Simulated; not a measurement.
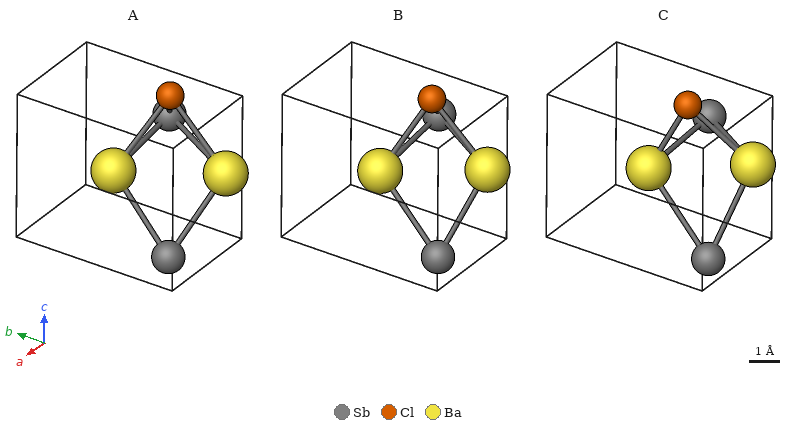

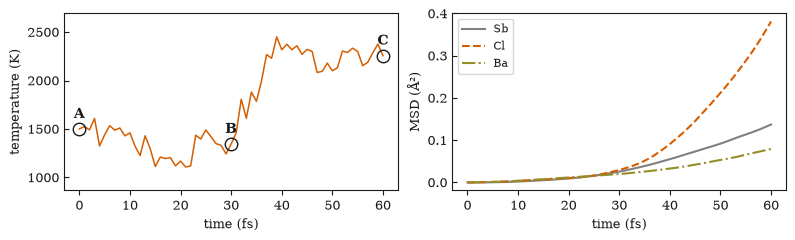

Molecular dynamics of an amorphous cell of composition Ba2SbCl (4 atoms in the cell), 60 fs long. Frames (A at 0 fs, B at 30 fs, C at 60 fs) and the history of the run. Style: ball-and-stick. Shown: the simulation cell, from a free direction. Bonds to atoms that aren't drawn are left out.

The calculation used DFT, PAW plane waves, PBE. Settings: plane-wave cutoff 420 eV; k-point mesh 3 × 3 × 3; Gaussian smearing 0.1 eV; Langevin thermostat (NVT); set temperature 2000 K; time step 1 fs.

### Describe the run.

The mean temperature in the second half is 2134 K (standard deviation 271 K). The potential energy is still drifting at the end, so the run hasn't reached equilibrium. The potential energy in the second half lies on average 294 meV per atom below the first frame. In the second half of the run the atoms are, in the root-mean-square, this far from where they began (common drift taken out): Cl 0.41 Å, Sb 0.28 Å, Ba 0.21 Å. The run lasts only 60 fs, too short to tell vibration from diffusion.

Limits of the set-up: the k-point mesh is coarse for a cell with partly filled bands; the periodic images lie only 4.7 Å apart, so the values are limited by the cell's size.

The run behind this (4 atoms in its input) took 2.4 min of wall time on 2 threads of Intel Xeon Platinum 8488C (Sapphire Rapids), with a peak memory of 0.49 GiB. The command was `dft run input.yaml --threads 2 --pin off --max-ram 2560MiB --backend cpu --events-out ev --progress --plain --runs-dir out`. The host was shared with other jobs. The program was a development build.
